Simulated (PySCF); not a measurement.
**C2B2F12K3 (charge +1): excited-state calculation**

System: C2B2F12K3, charge +1.
Method: TDA B3LYP/def2-SVP, vertical, gas phase, core orbitals frozen in the response, virtual orbitals cut by energy (PySCF 2.14.0).

The geometry comes from this level: GFN2-xTB.

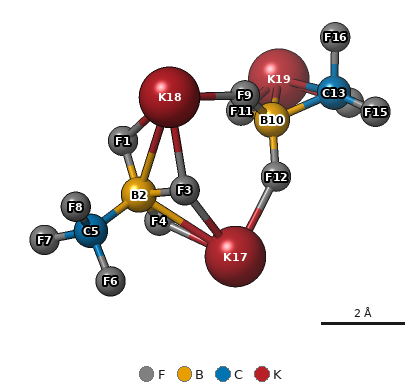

Figure 1. The structure (ball-and-stick view, seen at a tilt; atoms are numbered from 1 in the order of the input). Sticks mark near contacts. Bond lengths as drawn: B–C 1.65 to 1.67 Å, B–F 1.39 to 1.44 Å, B–K 2.80 to 3.24 Å, C–F 1.33 to 1.39 Å, C–K 3.12 Å and F–K 2.22 to 2.33 Å.

### Input file
```
{"job": {"kind": "uv", "basis": "def2-SVP", "grid": 1, "kgrid": 0, "vcut": 1.5, "nstates": 6, "ntriplets": 2, "tda": true, "delta": [], "pop": true, "xc": "B3LYP"}, "charge": 1, "multiplicity": 1}
F      0.822655    -0.472605    -1.081463
B      1.656750     0.566390    -0.691797
F      1.737817     0.486894     0.748130
F      1.087594     1.803579    -0.968474
C      3.198797     0.425379    -1.264713
F      3.993435     1.407081    -0.751267
F      3.345956     0.481208    -2.589933
F      3.768810    -0.740383    -0.859266
F     -0.976287    -0.252470     1.515028
B     -1.591927     0.989684     1.405180
F     -2.210853     1.085361     0.131450
F     -0.640615     2.004769     1.516577
C     -2.815686     1.201787     2.522390
F     -3.695901     2.169550     2.050361
F     -2.454986     1.609079     3.736413
F     -3.599080     0.113734     2.684618
K      1.456614     2.784888     1.001372
K      0.759389    -1.619691     0.818391
K     -4.325634     1.759283    -0.150980
```

The first line tells a small driver script what to run in PySCF; the rest is the geometry in Å.

Run on 1 CPU thread, shared host.

Launch command:
```bash
OMP_NUM_THREADS=1 python <driver script> task.json out
```

### Log
```
start: PBE on a coarse grid of 23516 points
cycle   1  E = -3120.4381469600  dE =  2.402e+00  |g| = 1.604e+00  |ddm| = 4.875e+00
cycle   2  E = -3119.3422609092  dE =  1.096e+00  |g| = 3.077e+00  |ddm| = 3.053e+00
cycle   3  E = -3120.8518695016  dE = -1.510e+00  |g| = 1.166e-01  |ddm| = 2.023e+00
cycle   4  E = -3120.8540345701  dE = -2.165e-03  |g| = 7.378e-02  |ddm| = 1.891e-01
cycle   5  E = -3120.8549286860  dE = -8.941e-04  |g| = 2.232e-02  |ddm| = 6.371e-02
cycle   6  E = -3120.8550086274  dE = -7.994e-05  |g| = 3.640e-03  |ddm| = 1.836e-02
final grid: 98850 points
cycle   7  E = -3122.9964197997  dE = -3.769e-03  |g| = 1.815e-01  |ddm| = 3.214e-01
cycle   8  E = -3122.9903339744  dE =  6.086e-03  |g| = 2.667e-01  |ddm| = 2.728e-01
cycle   9  E = -3123.0016920710  dE = -1.136e-02  |g| = 6.852e-03  |ddm| = 1.615e-01
cycle  10  E = -3123.0016973529  dE = -5.282e-06  |g| = 2.418e-03  |ddm| = 7.397e-03
cycle  11  E = -3123.0016984015  dE = -1.049e-06  |g| = 8.610e-04  |ddm| = 2.039e-03
cycle  12  E = -3123.0016970525  dE =  1.349e-06  |g| = 1.013e-04  |ddm| = 7.801e-04
cycle  13  E = -3123.0016962060  dE =  8.465e-07  |g| = 5.070e-05  |ddm| = 1.112e-04
converged SCF energy = -3123.0016962060

Static polarisability (au): isotropic 66.059, principal 63.614 66.751 67.812

Singlet excitations
state   eV       nm        f      main configurations
  1   6.9618    178.1   0.00131   H->L 0.98
  2   7.3381    169.0   0.00407   H->L+1 0.82, H-1->L 0.16
  3   7.3566    168.5   0.00566   H-1->L 0.83, H->L+1 0.15
  4   7.5669    163.9   0.00351   H->L+2 0.99
  5   8.0439    154.1   0.00672   H-1->L+1 0.99
  6   8.2645    150.0   0.00519   H-1->L+2 0.98

Triplet excitations (Tamm-Dancoff, eV): 6.9575 7.3126
```

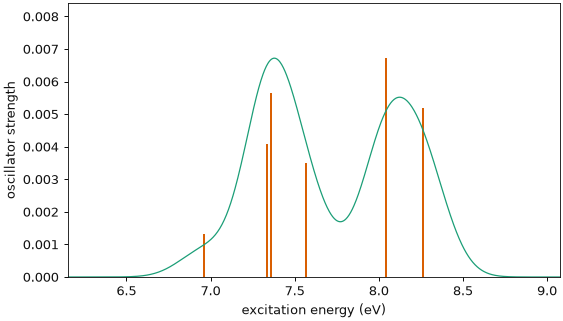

Figure 2. Computed excitations as sticks (degenerate states added up, dark ones marked on the axis), with a Gaussian envelope of 0.35 eV full width at half maximum, scaled to the tallest. Of the 6 states the lowest lies at 6.96 eV (f = 0.001); the strongest line is at 8.04 eV, or 154 nm (f = 0.007).

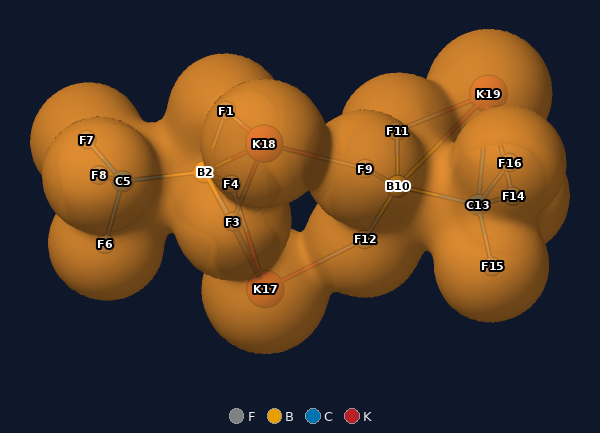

Figure 3. Isosurface of the total electron density at 0.1 e/Å³ (orange), seen from the side. At this value the surface is in one piece. On the grid the lowest density along these lines, outside the cores, is 1.9 e/Å³ (C–F, 1.33 Å), 1.2 e/Å³ (B–F, 1.39 Å), 1.2 e/Å³ (C–B, 1.65 Å) and 0.32 e/Å³ (K–F, 2.22 Å).

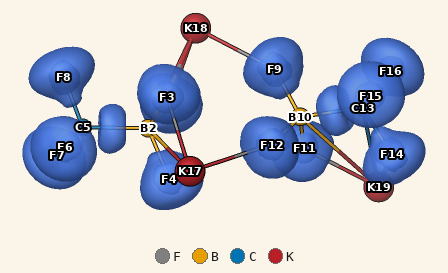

Figure 4. Isosurface of the ELF at 0.75 (blue), seen face on. Core shells and regions of very low density are left out. Values along the shortest contacts: C–F (1.33 Å): the ELF peaks at about 0.85 between the atoms (a polar covalent bond). B–F (1.39 Å): the ELF peaks at about 0.85 between the atoms, which marks a shared but strongly polarised pair.

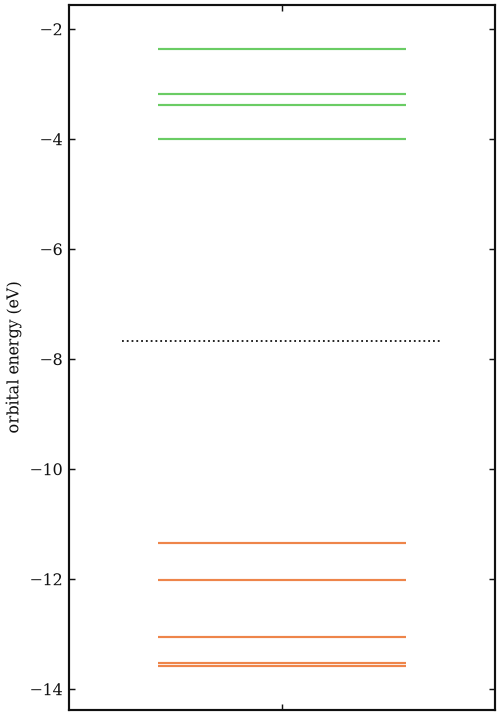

Figure 5. Orbital energies near the frontier; the dotted line parts filled from empty levels, and levels within 0.02 eV of each other stand side by side. Highest filled −11.34 eV, lowest empty −3.99 eV, 7.35 eV apart.

### Summary

```tsv
quantity	value
outcome	converged
total energy	−3123.001696 hartree
HOMO	−11.34 eV
LUMO	−3.99 eV
mean polarisability	66.06 a.u.
lowest singlet excitation	6.96 eV
wall time	46 s
peak memory	0.64 GiB
```

Hardware: one thread of Arm Neoverse V1. The machine was shared with other jobs.
